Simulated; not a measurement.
## Run report: Ge2H6SClF, geometry relaxation (part 1 of 2)

The run: geometry relaxation of Ge2H6SClF. Method and program: RHF/def2-SVP.

The input holds or restrains some coordinates. It belongs to a series of runs on one base structure; here: pulled along the bonds that form and break, towards end A.

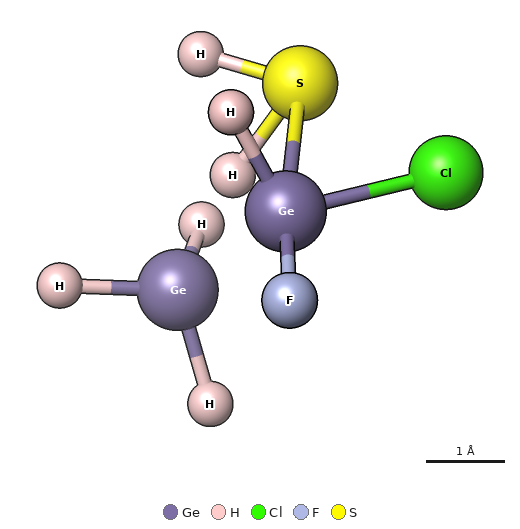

The input geometry (ball-and-stick view, seen at a tilt). Sticks mark near contacts. Bond lengths as drawn: Cl–Ge 2.22 Å, F–Ge 1.68 Å, Ge–H 1.55 Å, Ge–S 2.55 Å and H–S 1.40 to 1.56 Å.

Input file
```yaml
crystal:
  periodic: [false, false, false]
  atoms:
    - { symbol: Ge, position_ang: [0.0, 0.0, 0.0] }
    - { symbol: Ge, position_ang: [0.0, 0.0, 2.75] }
    - { symbol: H, position_ang: [-1.3958, -0.4318, 3.2674] }
    - { symbol: H, position_ang: [1.0719, -0.9929, 3.2674] }
    - { symbol: H, position_ang: [0.324, 1.4247, 3.2674] }
    - { symbol: H, position_ang: [1.4616, 0.0, -0.5162] }
    - { symbol: Cl, position_ang: [-1.0456, 1.8115, -0.7393] }
    - { symbol: F, position_ang: [-0.7913, -1.3709, -0.5594] }
    - { symbol: S, position_ang: [0.9559, 2.2231, 0.8041] }
    - { symbol: H, position_ang: [2.0524, 1.9848, 1.6413] }
    - { symbol: H, position_ang: [0.6076, 1.4131, 2.09] }
basis:
  gaussian: { orbitals: def2-SVP }
hamiltonian:
  xc: hf
relax:
  f_tol: 0.15
  max_steps: 25
  restrain:
    - { distance: [0, 8], at: 3.45, k: 30.0 }
    - { distance: [10, 1], at: 2.75, k: 30.0 }
    - { distance: [0, 1], at: 2.4, k: 30.0 }
    - { distance: [10, 8], at: 1.4, k: 30.0 }
output:
  orbitals: {}
```

Launch command:
```bash
dft run input.yaml --threads 4 --pin off --max-ram 5120MiB --backend cpu --events-out ev --progress --plain --runs-dir out
```

Log
```
The last accepted step is kept in [file] (removed where the run ends without a failure and the disk answers)
Engine: dft, aarch64-unknown-linux-gnu
Functional definition: HF
  exchange = exact_x
  correlation = 0
1498 factors; integrals over basis functions are off by at most 3.3e-4 eV
mean field evaluation 1: about -139038.7821 eV, gradient 3.3e1 eV
mean field evaluation 2: about -139038.8725 eV, gradient 3.3e1 eV
mean field evaluation 4: about -139041.8663 eV, gradient 3.1e0 eV
mean field evaluation 8: about -139041.9237 eV, gradient 1.2e-1 eV
mean field -139041.92388988 eV, -5109.6964569523 hartree, gradient 3.2e-5 eV, S^2 0.000000; 0 other end points of the search recorded, 0 dependent functions left out
the calculation of the forces begins
reference -139041.92388988 eV, -5109.6964569523 hartree; 56, 56 occupied and 88, 88 virtual orbitals, 1498 factors
relax step   1: F+E_penalty+E_count = -139041.92388988 eV  Δ(F+E_penalty+E_count) = +0.000e0 eV  max|allowed force component| = 4.642e0 eV/Å  E_restraint = 31.74033610 eV  max|allowed force component, restraints' pulls added| = 3.425e1 eV/Å  Δτ_max = 0.0000 Å  (38 SCF iters, accepted)
  distance Ge 0 - S 8 = 2.5500 Å
  distance H 10 - Ge 1 = 1.6738 Å
  distance Ge 0 - Ge 1 = 2.7500 Å
  distance H 10 - S 8 = 1.5592 Å
these checks for a lower state are left out or cut short: starts, cluster_reference, orbital_swaps, neighbouring_geometries, increment
1498 factors; integrals over basis functions are off by at most 3.2e-4 eV
mean field evaluation 16: about -139043.6032 eV, gradient 5.3e-1 eV
mean field -139043.60378266 eV, -5109.7581918729 hartree, gradient 4.2e-5 eV, S^2 0.000000; 0 other end points of the search recorded, 0 dependent functions left out
[... from here on the field's lines of each further geometry are left out, up to the last ...]
relax step   2: F+E_penalty+E_count = -139043.60378266 eV  Δ(F+E_penalty+E_count) = -1.680e0 eV  max|allowed force component| = 3.513e0 eV/Å  E_restraint = 15.70652162 eV  max|allowed force component, restraints' pulls added| = 2.228e1 eV/Å  Δτ_max = 0.1948 Å  (41 SCF iters, accepted)
relax step   3: F+E_penalty+E_count = -139044.11737188 eV  Δ(F+E_penalty+E_count) = -5.136e-1 eV  max|allowed force component| = 4.799e0 eV/Å  E_restraint = 5.88533953 eV  max|allowed force component, restraints' pulls added| = 1.188e1 eV/Å  Δτ_max = 0.1947 Å  (33 SCF iters, accepted)
relax step   4: F+E_penalty+E_count = -139044.86027401 eV  Δ(F+E_penalty+E_count) = -7.429e-1 eV  max|allowed force component| = 3.786e0 eV/Å  E_restraint = 1.36078407 eV  max|allowed force component, restraints' pulls added| = 5.531e0 eV/Å  Δτ_max = 0.1948 Å  (34 SCF iters, accepted)
relax step   5: F+E_penalty+E_count = -139046.00297180 eV  Δ(F+E_penalty+E_count) = -1.143e0 eV  max|allowed force component| = 2.490e0 eV/Å  E_restraint = 0.18794344 eV  max|allowed force component, restraints' pulls added| = 2.784e0 eV/Å  Δτ_max = 0.1915 Å  (34 SCF iters, accepted)
relax step   6: F+E_penalty+E_count = -139046.80594459 eV  Δ(F+E_penalty+E_count) = -8.030e-1 eV  max|allowed force component| = 1.292e0 eV/Å  E_restraint = 0.02390627 eV  max|allowed force component, restraints' pulls added| = 1.165e0 eV/Å  Δτ_max = 0.1948 Å  (33 SCF iters, accepted)
relax step   7: F+E_penalty+E_count = -139047.06644977 eV  Δ(F+E_penalty+E_count) = -2.605e-1 eV  max|allowed force component| = 9.833e-1 eV/Å  E_restraint = 0.01797020 eV  max|allowed force component, restraints' pulls added| = 5.499e-1 eV/Å  Δτ_max = 0.1947 Å  (34 SCF iters, accepted)
relax step   8: F+E_penalty+E_count = -139047.14743379 eV  Δ(F+E_penalty+E_count) = -8.098e-2 eV  max|allowed force component| = 9.522e-1 eV/Å  E_restraint = 0.01808031 eV  max|allowed force component, restraints' pulls added| = 4.403e-1 eV/Å  Δτ_max = 0.2000 Å  (34 SCF iters, accepted)
relax step   9: F+E_penalty+E_count = -139047.16775330 eV  Δ(F+E_penalty+E_count) = -2.032e-2 eV  max|allowed force component| = 1.254e0 eV/Å  E_restraint = 0.02436173 eV  max|allowed force component, restraints' pulls added| = 5.730e-1 eV/Å  Δτ_max = 0.1953 Å  (33 SCF iters, accepted)
relax step  10: F+E_penalty+E_count = -139047.20352306 eV  Δ(F+E_penalty+E_count) = -3.577e-2 eV  max|allowed force component| = 7.806e-1 eV/Å  E_restraint = 0.02139525 eV  max|allowed force component, restraints' pulls added| = 9.544e-2 eV/Å  Δτ_max = 0.2000 Å  (34 SCF iters, accepted)
relax step  11: F+E_penalty+E_count = -139047.21427978 eV  Δ(F+E_penalty+E_count) = -1.076e-2 eV  max|allowed force component| = 8.315e-1 eV/Å  E_restraint = 0.02023295 eV  max|allowed force component, restraints' pulls added| = 2.707e-1 eV/Å  Δτ_max = 0.1950 Å  (34 SCF iters, accepted)
relax step  12: F+E_penalty+E_count = -139047.24859529 eV  Δ(F+E_penalty+E_count) = -3.432e-2 eV  max|allowed force component| = 7.692e-1 eV/Å  E_restraint = 0.02108333 eV  max|allowed force component, restraints' pulls added| = 8.576e-2 eV/Å  Δτ_max = 0.1998 Å  (34 SCF iters, accepted)
relax step  13: F+E_penalty+E_count = -139047.26291029 eV  Δ(F+E_penalty+E_count) = -1.431e-2 eV  max|allowed force component| = 9.566e-1 eV/Å  E_restraint = 0.01885944 eV  max|allowed force component, restraints' pulls added| = 2.553e-1 eV/Å  Δτ_max = 0.1922 Å  (35 SCF iters, accepted)
the calculation of the forces begins
reference -139047.26743320 eV, -5109.8928285473 hartree; 56, 56 occupied and 88, 88 virtual orbitals, 1498 factors
relax step  14: F+E_penalty+E_count = -139047.26743320 eV  Δ(F+E_penalty+E_count) = -4.523e-3 eV  max|allowed force component| = 8.683e-1 eV/Å  E_restraint = 0.01789670 eV  max|allowed force component, restraints' pulls added| = 1.307e-1 eV/Å  Δτ_max = 0.1512 Å  (34 SCF iters, accepted)
```

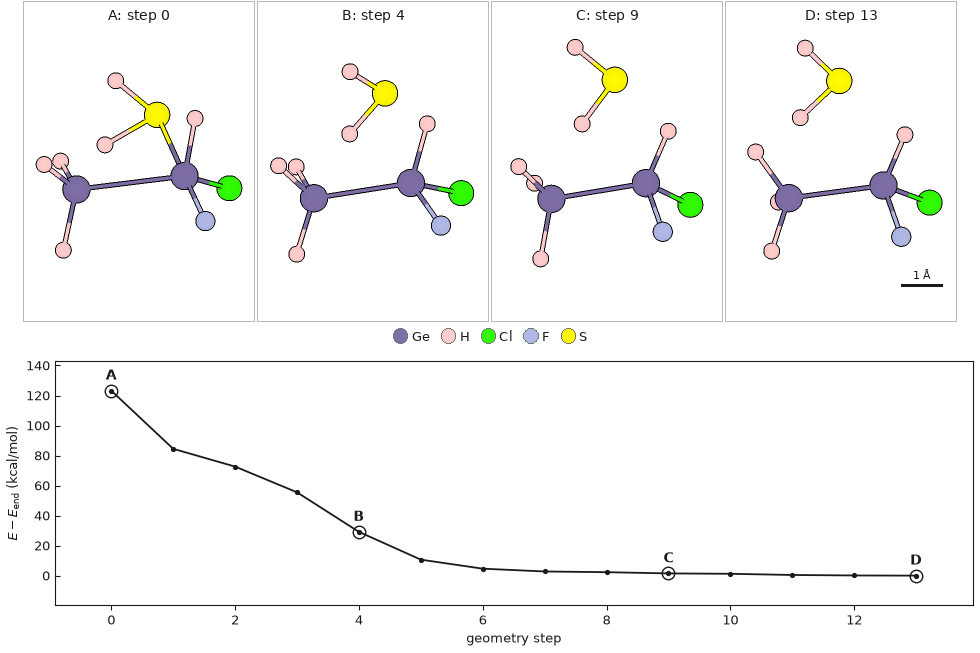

Frames of the restrained relaxation (ball-and-stick view, seen at a tilt) above the curves, on which the letters mark them (the first geometry is step 0 here and step 1 in the log).

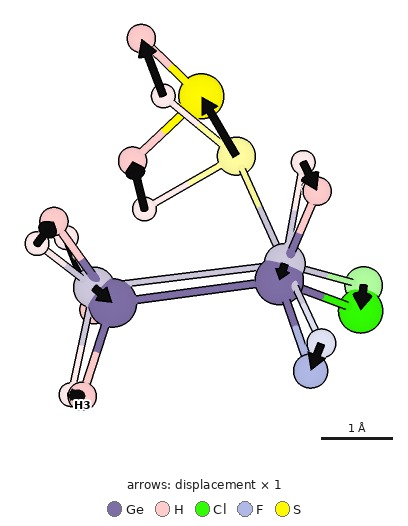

Start (faint) and end (solid) with the displacements as black arrows, at true length (ball-and-stick view, seen at a tilt). The two geometries are laid on each other by the best rigid fit. After 13 geometry steps the energy has fallen by 123.2 kcal/mol. The largest force component goes from 4.6 to 0.87 eV/Å. The largest move after the best rigid fit is that of H5, 1.10 Å. By element the largest moves are H 1.10 Å, S 0.98 Å, F 0.42 Å, Cl 0.39 Å, Ge 0.34 Å. Among the contacts that change: Ge1–S9 2.550 → 3.454 Å, Ge1–Ge2 2.750 → 2.415 Å, S9–H11 1.559 → 1.371 Å, S9–H10 1.400 → 1.336 Å. Bonds break: Ge1–S9 (2.55 → 3.45 Å). Among the angles that change: H10–S9–H11 66.0° → 94.1°, Ge2–Ge1–H6 109.5° → 122.0°, Cl7–Ge1–F8 109.5° → 103.6°. (Atoms are counted from 1 in the order of the input.)

```
  distance Ge 0 - S 8 = 3.4545 Å
  distance H 10 - Ge 1 = 2.7614 Å
  distance Ge 0 - Ge 1 = 2.4149 Å
  distance H 10 - S 8 = 1.3713 Å
1498 factors; integrals over basis functions are off by at most 5.9e-4 eV
mean field -139047.26743320 eV, -5109.8928285472 hartree, gradient 3.8e-5 eV, S^2 0.000000; 1 other end points of the search recorded, 0 dependent functions left out
the calculation of the forces begins
reference -139047.26743320 eV, -5109.8928285472 hartree; 56, 56 occupied and 88, 88 virtual orbitals, 1498 factors
Total energy: -139047.26743320 eV, -5109.8928285472 hartree
Atom 0 at    -0.188780    -0.153208     0.110722 Å, force    -0.156178    -0.170531    -0.440572 eV/Å
Atom 1 at    -0.188537    -0.104513     2.525085 Å, force    -0.180107    -0.420790     0.520632 eV/Å
Atom 2 at    -1.106647    -1.230176     3.016968 Å, force     0.020556     0.010001     0.001076 eV/Å
Atom 3 at     1.225709    -0.333356     3.076780 Å, force    -0.037433     0.028230    -0.028889 eV/Å
Atom 4 at    -0.730780     1.231525     3.036544 Å, force    -0.012073    -0.005806    -0.013429 eV/Å
Atom 5 at     1.096685    -0.259381    -0.691681 Å, force     0.004730     0.035840     0.010477 eV/Å
Atom 6 at    -1.392802     1.469674    -0.663516 Å, force     0.023437     0.012542    -0.015051 eV/Å
Atom 7 at    -1.088152    -1.571696    -0.320933 Å, force     0.026160     0.014974     0.005216 eV/Å
Atom 8 at     1.754619     2.507564     1.148399 Å, force    -0.400628     0.114194     0.835870 eV/Å
Atom 9 at     2.877562     2.121145     1.759860 Å, force    -0.018792    -0.008332    -0.007049 eV/Å
Atom 10 at     0.981823     2.384021     2.274472 Å, force     0.730329     0.389679    -0.868282 eV/Å
Dipole moment:     0.661735     0.140593     0.640425 e Å
```

Trajectory as extended XYZ (Å, eV, eV/Å), 14 frames, from step=1 to step=14
```
11
Properties=species:S:1:pos:R:3:forces:R:3 step=1 energy=-139041.92389
Ge    0.0000    0.0000    0.0000    1.5541   0.9200   2.0201
Ge    0.0000    0.0000    2.7500   -2.0322  -4.4586  -0.5024
H    -1.3958   -0.4318    3.2674    0.3260   0.2700   0.1786
H     1.0719   -0.9929    3.2674   -0.1159   0.3867  -0.0157
H     0.3240    1.4247    3.2674   -0.1162  -0.3699   0.6053
H     1.4616    0.0000   -0.5162   -0.8588  -0.7877  -0.2771
Cl   -1.0456    1.8115   -0.7393   -2.1015  -1.4110  -1.2783
F    -0.7913   -1.3709   -0.5594   -1.0536  -1.2739  -0.7768
S     0.9559    2.2231    0.8041    3.9954   1.4678   4.6423
H     2.0524    1.9848    1.6413    0.0519   0.7476  -1.2358
H     0.6076    1.4131    2.0900    0.3509   4.5090  -3.3603
11
Properties=species:S:1:pos:R:3:forces:R:3 step=2 energy=-139043.60378
Ge   -0.0323   -0.0961    0.0442    2.3677   3.5128   1.8391
Ge   -0.0621   -0.1423    2.7363    0.4270   0.7427  -0.8544
H    -1.4040   -0.4348    3.2729   -0.9516  -0.4396   0.5038
H     1.0738   -0.9953    3.2692    0.0661  -0.3257   0.0411
H     0.3187    1.4037    3.2650   -0.6720  -2.0528   0.1057
H     1.4494   -0.0079   -0.5166   -1.2579  -0.6330   0.1412
Cl   -1.0556    1.7928   -0.7435   -1.2183  -1.8876  -0.5216
F    -0.8106   -1.4006   -0.5736   -1.6811  -2.4856  -1.2972
S     1.0305    2.3728    0.8688    2.3630   0.0292   3.0177
H     2.0669    1.9893    1.6416    1.3018   0.9892  -0.6452
H     0.6661    1.5800    2.0083   -0.7447   2.5504  -2.3303
11
Properties=species:S:1:pos:R:3:forces:R:3 step=3 energy=-139044.11737
Ge   -0.0638   -0.1842    0.1024    2.8014   4.7992   1.0149
Ge   -0.1070   -0.2600    2.7021    1.4877   2.8447  -0.4358
H    -1.4242   -0.4467    3.2800   -1.4628  -0.7144   0.6119
H     1.0747   -1.0060    3.2689    0.0743  -0.6662   0.0015
H     0.3047    1.3635    3.2638   -0.8637  -2.6397  -0.3444
H     1.4280   -0.0146   -0.5092   -1.5418  -0.6836   0.5269
Cl   -1.0635    1.7626   -0.7427   -0.6448  -2.1727   0.0990
F    -0.8346   -1.4372   -0.5927   -1.8584  -2.8701  -1.4981
S     1.1172    2.5200    0.9149    1.5597   0.1609   1.2159
H     2.0973    2.0049    1.6374    2.1449   0.8099  -0.3479
H     0.7119    1.7593    1.9480   -1.6967   1.1319  -0.8440
11
Properties=species:S:1:pos:R:3:forces:R:3 step=4 energy=-139044.86027
Ge   -0.0791   -0.2288    0.1579    1.8695   3.7862  -0.6281
Ge   -0.1309   -0.3346    2.6629    1.3509   3.2388   0.5097
H    -1.4519   -0.4685    3.2881   -1.0858  -0.7425   0.3698
H     1.0720   -1.0287    3.2644   -0.0424  -0.7367  -0.1047
H     0.2781    1.2860    3.2484   -0.7906  -2.5027  -0.6886
H     1.3892   -0.0342   -0.4889   -1.3778  -0.6589   0.6879
Cl   -1.0757    1.7020   -0.7304   -0.2476  -2.0897   0.5327
F    -0.8611   -1.4768   -0.6111   -1.0305  -1.6627  -0.7238
S     1.2323    2.6748    0.9414    1.0712  -0.1264   0.8944
H     2.1634    2.0291    1.6235    2.0062   0.5922  -0.4039
H     0.7045    1.9412    1.9165   -1.7232   0.9025  -0.4454
```

Time and hardware: the run behind this (11 atoms in its input) took 39 s (wall time) on 4 threads of Arm Neoverse V1, with a peak memory of 0.44 GiB. The host was shared with other jobs. The program was a development build.
